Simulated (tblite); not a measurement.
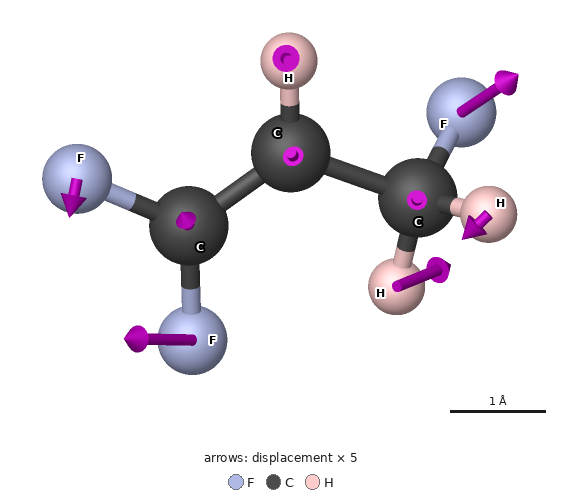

This is a relaxation of C$_{3}$H$_{3}$F$_{3}$. The starting structure is drawn; purple arrows show the displacements, magnified 5 times. The two geometries are superimposed by the best rigid fit.

The picture is a ball-and-stick view, seen at a tilt.

Theory: GFN2-xTB geometry optimisation, gas phase (tblite 0.8.0). 

What happened in the run?

The energy falls by 7.80 kcal/mol in 48 geometry steps. The largest move after the best rigid fit is that of an F atom, 0.24 Å. Largest moves by element: F 0.24 Å, H 0.20 Å, C 0.05 Å. Near-neighbour distances that change, for instance: C–F 1.372 → 1.324 Å, C–C 1.513 → 1.495 Å, C–F 1.383 → 1.372 Å, C–H 1.087 → 1.078 Å. Among the angles between lasting bonds that change: F–C–F 121.0° → 109.7°, C–C–F 116.6° → 124.9°, C–C–H 104.8° → 112.0°.

The GFN2-xTB geometry optimisation behind this (9 atoms in its input) took 0.27 s of wall time on one thread of Arm Neoverse N1, with a peak memory of 0.18 GiB. The host was shared, so the time is rough.
